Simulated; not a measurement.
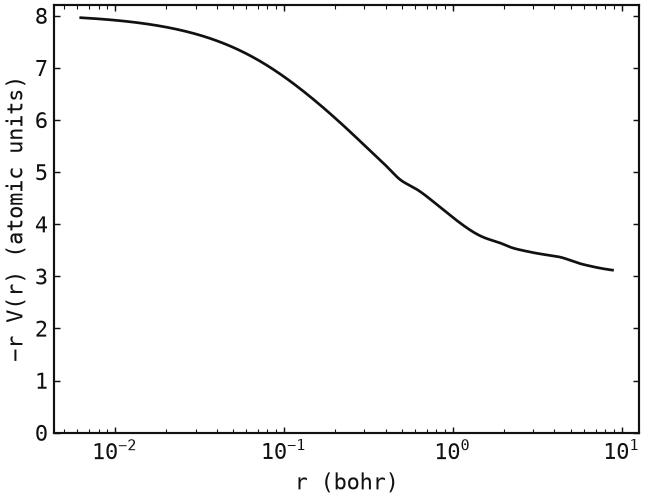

The O³⁺ ion; electrons: [He] 2s2 2p0.5 3p0.5. All numbers are computed, not measured: scalar-relativistic Kohn-Sham, BLYP, spin-unpolarised, spherical densities, point nucleus (the in-house radial solver).

The plot shows the screened charge −r V(r) of the Kohn-Sham potential.

### Read the plot.

Close to the nucleus it reaches 7.96, near the nuclear charge 8. It falls through 5.5, midway between the nuclear and the ionic charge, at r = 0.30 bohr, and stands at 3.12 at the end of the plot (r = 8.8 bohr); the net charge is +3. The exact potential would level off one unit above the net charge.

Run time: the run behind this took 0.05 s of wall time on one thread (processor not recorded).
